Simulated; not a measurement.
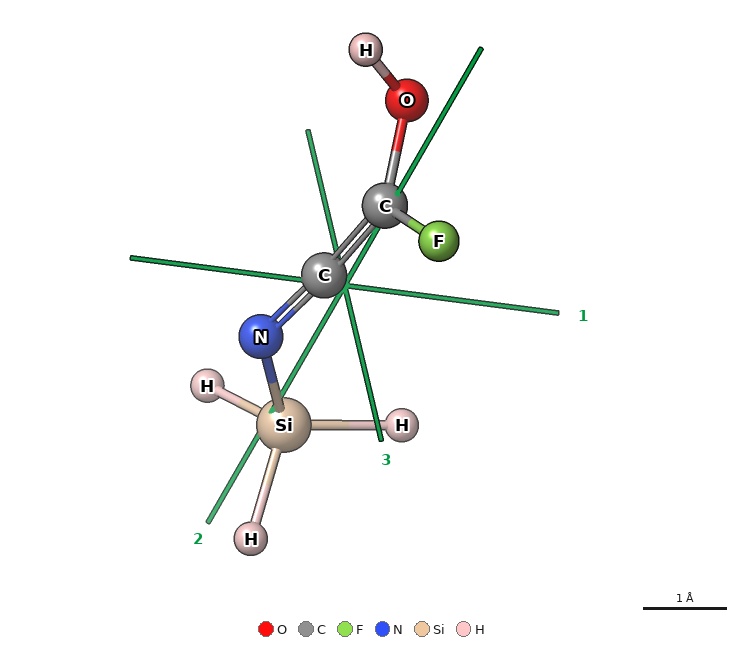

The three principal axes of inertia are drawn and numbered. Distant atoms are faded towards the background colour. The computed structure is the end point of a PBE-D4/def2-SVP optimisation. No frequency run is at hand to confirm it as a minimum. Masses are those of the most abundant isotopes; constants are for the rigid equilibrium geometry.

Which line is the a axis (least moment of inertia), which b and which c?

a is line 2, b is line 3, c is line 1; the moments are 65.2, 431, 468 u Å².

What kind of rotor is it, and what are its rotational constants in cm⁻¹?

An asymmetric top (C1): A = 0.259, B = 0.0391, C = 0.0360 cm⁻¹. Ray's parameter κ is −0.97, close to the prolate limit.

Timing: the calculation behind this (10 atoms in its input) took 20 s (wall time) on 4 threads of Arm Neoverse V2. The host was shared with other jobs. The program was a development build.
